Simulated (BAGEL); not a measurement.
# doublet [Si2H4O2]+ at 5 levels

Aim: a comparison of 5 runs (UHF/STO-3G, UHF/3-21G, ROHF/6-31G*, UHF/6-31G*, ROHF/def2-SVP) of doublet [Si2H4O2]+. 

The results are computed with BAGEL 1.2.2.

1 further run of the same task is left out (set aside as unsound or not needed).

### Step 1. Starting point

[Si2H4O2]+ has 8 atoms, charge +1, and is taken as a doublet. SMILES of the parent species: `O1[SiH2]O[SiH2]1`. The coordinates come from a GFN2-xTB relaxation. That shape belongs to the parent species and isn't relaxed for this state.

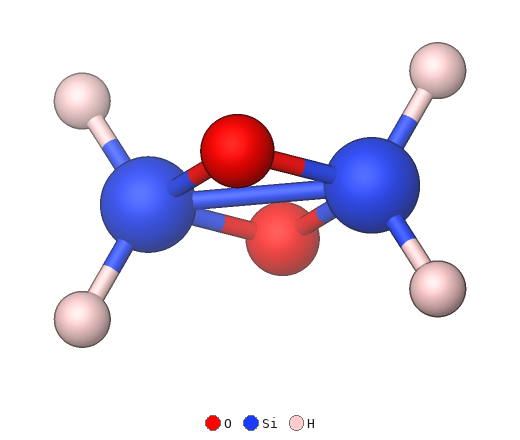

Viewed from a chosen angle; oxygen red, silicon blue, hydrogen pink.

### Step 2. A single-point energy at UHF/STO-3G (density fitting with qzvpp-jkfit) (run 1)

File hf.json:

```json
{ "bagel" : [

{
  "title" : "molecule",
  "basis" : "sto-3g",
  "df_basis" : "qzvpp-jkfit",
  "angstrom" : "true",
  "geometry" : [
    { "atom" : "O", "xyz" : [   -0.750250,    0.046050,    0.881630 ] },
    { "atom" : "Si", "xyz" : [    0.052810,    1.201510,   -0.020110 ] },
    { "atom" : "O", "xyz" : [    0.749310,   -0.046160,   -0.881770 ] },
    { "atom" : "Si", "xyz" : [   -0.052010,   -1.201380,    0.020520 ] },
    { "atom" : "H", "xyz" : [   -0.875460,    1.938150,   -0.845190 ] },
    { "atom" : "H", "xyz" : [    1.039170,    1.881590,    0.786440 ] },
    { "atom" : "H", "xyz" : [    0.876100,   -1.938640,    0.845310 ] },
    { "atom" : "H", "xyz" : [   -1.039660,   -1.881120,   -0.786840 ] }
  ]
},
{ "title" : "uhf", "charge" : 1, "nopen" : 1 },
{ "title" : "print", "file" : "orbitals.molden", "orbitals" : "true" }

]}
```

Command:

```sh
BAGEL_NUM_THREADS=1 BAGEL hf.json > hf.out
```

Standard output:

```text
* using 1 threads per process

  ===============================================================
  ===============================================================

  *** Geometry ***

  { "atom" : "O", "xyz" : [     -1.417767,      0.087022,      1.666039 ] },
  { "atom" : "Si", "xyz" : [      0.099796,      2.270525,     -0.038002 ] },
  { "atom" : "O", "xyz" : [      1.415991,     -0.087230,     -1.666304 ] },
[... 4 lines of this table left out ...]
  { "atom" : "H", "xyz" : [     -1.964673,     -3.554802,     -1.486912 ] },

  Number of auxiliary basis functions:      482

  Since a DF basis is specified, we compute 2- and 3-index integrals:
    o Being stored without compression. Storage requirement is 0.004 GB

  Number of basis functions:       32
  Number of electrons      :       48

    * METHOD: MOLECULE                             0.17

  *** Open-shell HF ***

  === Nuclear Repulsion ===
   243.1785240210

      * DIIS with orbital gradients will be used.

  === UHF iteration (sto-3g) ===
      0       -720.87968628          0.03335260           0.04
      1       -720.98893733          0.01182392           0.04
      2       -721.00058650          0.00323294           0.04
[... 26 lines of this table left out ...]
     29       -721.00274119          0.00000001           0.05
    * SCF iteration converged.

    * S^2 (UHF) is 0.7655

    * Permanent dipole moment:
           (   -0.002829,     0.000671,    -0.000801) a.u.

    * METHOD: UHF                                  1.46

    * METHOD: PRINT                                0.00

  ===============================================================
```

It took 1.8 s on 1 thread of Arm Neoverse V1, shared host.

### Step 3. A single-point energy at UHF/3-21G (density fitting with qzvpp-jkfit) (run 2)

File input.json:

```json
{ "bagel" : [

{
  "title" : "molecule",
  "basis" : "3-21g",
  "df_basis" : "qzvpp-jkfit",
  "angstrom" : true,
  "geometry" : [
    { "atom" : "O", "xyz" : [      -0.750250,       0.046050,       0.881630 ] },
    { "atom" : "Si", "xyz" : [       0.052810,       1.201510,      -0.020110 ] },
    { "atom" : "O", "xyz" : [       0.749310,      -0.046160,      -0.881770 ] },
    { "atom" : "Si", "xyz" : [      -0.052010,      -1.201380,       0.020520 ] },
    { "atom" : "H", "xyz" : [      -0.875460,       1.938150,      -0.845190 ] },
    { "atom" : "H", "xyz" : [       1.039170,       1.881590,       0.786440 ] },
    { "atom" : "H", "xyz" : [       0.876100,      -1.938640,       0.845310 ] },
    { "atom" : "H", "xyz" : [      -1.039660,      -1.881120,      -0.786840 ] }
  ]
},

{
  "title" : "uhf",
  "charge" : 1,
  "nopen" : 1
},

{
  "title" : "print",
  "file" : "orbitals.molden",
  "orbitals" : true
}

]}
```

Command:

```sh
BAGEL_NUM_THREADS=1 BAGEL input.json > input.out
```

Standard output:

```text
* using 1 threads per process

  ===============================================================
  ===============================================================

  *** Geometry ***

  { "atom" : "O", "xyz" : [     -1.417767,      0.087022,      1.666039 ] },
  { "atom" : "Si", "xyz" : [      0.099796,      2.270525,     -0.038002 ] },
  { "atom" : "O", "xyz" : [      1.415991,     -0.087230,     -1.666304 ] },
[... 4 lines of this table left out ...]
  { "atom" : "H", "xyz" : [     -1.964673,     -3.554802,     -1.486912 ] },

  Number of auxiliary basis functions:      482

  Since a DF basis is specified, we compute 2- and 3-index integrals:
    o Being stored without compression. Storage requirement is 0.010 GB

  Number of basis functions:       52
  Number of electrons      :       48

    * METHOD: MOLECULE                             0.18

  *** Open-shell HF ***

  === Nuclear Repulsion ===
   243.1785240210

      * DIIS with orbital gradients will be used.

  === UHF iteration (3-21g) ===
      0       -725.47887510          0.05728434           0.08
      1       -725.62725993          0.04004794           0.08
      2       -725.67271910          0.02549483           0.08
[... 36 lines of this table left out ...]
     39       -725.70566462          0.00000001           0.08
    * SCF iteration converged.

    * S^2 (UHF) is 0.7797

    * Permanent dipole moment:
           (   -0.003670,     0.002264,    -0.000540) a.u.

    * METHOD: UHF                                  3.31

    * METHOD: PRINT                                0.01

  ===============================================================
```

Wall time 3.9 s (1 thread of Arm Neoverse V1, shared host).

Runs 3 to 4 aren't shown in full; the table further down has their settings and results.

### Step 4. The energy at ROHF/def2-SVP (density fitting with qzvpp-jkfit) (run 5)

File input.json:

```json
{ "bagel": [

{
  "title": "molecule",
  "basis": "svp",
  "df_basis": "qzvpp-jkfit",
  "angstrom": "true",
  "geometry": [
    { "atom": "O", "xyz": [   -0.750250,    0.046050,    0.881630 ] },
    { "atom": "Si", "xyz": [    0.052810,    1.201510,   -0.020110 ] },
    { "atom": "O", "xyz": [    0.749310,   -0.046160,   -0.881770 ] },
    { "atom": "Si", "xyz": [   -0.052010,   -1.201380,    0.020520 ] },
    { "atom": "H", "xyz": [   -0.875460,    1.938150,   -0.845190 ] },
    { "atom": "H", "xyz": [    1.039170,    1.881590,    0.786440 ] },
    { "atom": "H", "xyz": [    0.876100,   -1.938640,    0.845310 ] },
    { "atom": "H", "xyz": [   -1.039660,   -1.881120,   -0.786840 ] }
  ]
},
{
  "title": "rohf",
  "charge": 1,
  "nopen": 1
},
{
  "title": "print",
  "file": "orbitals.molden",
  "orbitals": "true"
}

]}
```

Command:

```sh
BAGEL_NUM_THREADS=1 BAGEL input.json > input.out
```

Standard output:

```text
* using 1 threads per process

  ===============================================================
  ===============================================================

  *** Geometry ***

  { "atom" : "O", "xyz" : [     -1.417767,      0.087022,      1.666039 ] },
  { "atom" : "Si", "xyz" : [      0.099796,      2.270525,     -0.038002 ] },
  { "atom" : "O", "xyz" : [      1.415991,     -0.087230,     -1.666304 ] },
[... 4 lines of this table left out ...]
  { "atom" : "H", "xyz" : [     -1.964673,     -3.554802,     -1.486912 ] },

  Number of auxiliary basis functions:      482

  Since a DF basis is specified, we compute 2- and 3-index integrals:
    o Being stored without compression. Storage requirement is 0.027 GB

  Number of basis functions:       84
  Number of electrons      :       48

    * METHOD: MOLECULE                             0.26

  *** Open-shell HF ***

  === Nuclear Repulsion ===
   243.1785240210

      * DIIS with orbital gradients will be used.

  === ROHF iteration (svp) ===
      0       -729.02997975          0.04332058           0.15
      1       -729.19161830          0.03124229           0.15
      2       -729.25141129          0.02160146           0.15
[... 40 lines of this table left out ...]
     43       -729.31407242          0.00000001           0.14
    * SCF iteration converged.

    * S^2 (ROHF) is 0.7500

    * Permanent dipole moment:
           (   -0.003146,     0.003263,     0.000307) a.u.

    * METHOD: ROHF                                 6.70

    * METHOD: PRINT                                0.02

  ===============================================================
```

Wall time 7.2 s (1 thread of Arm Neoverse V1, shared host); peak memory 0.12 GiB.

### Step 5. The series

```csv
run,level,energy (Eh),⟨S²⟩,wall time
1,UHF/STO-3G (density fitting with qzvpp-jkfit),-721.002741,0.765,1.8 s
2,UHF/3-21G (density fitting with qzvpp-jkfit),-725.705665,0.780,3.9 s
3,"ROHF/6-31G* (density fitting with qzvpp-jkfit, spherical functions)",-729.590118,0.750,5.7 s
4,"UHF/6-31G* (density fitting with qzvpp-jkfit, spherical functions)",-729.599103,0.783,8.7 s
5,ROHF/def2-SVP (density fitting with qzvpp-jkfit),-729.314072,0.750,7.2 s
```

### Step 6. Outcome

| quantity | value |
| --- | --- |
| run 5: total energy | -729.31407 Eh |
| run 5: ⟨S²⟩ | 0.750 |

**Reading.** In run 1 the basis is minimal, so the values are rough. All runs together took 27 s, the longest 8.7 s.
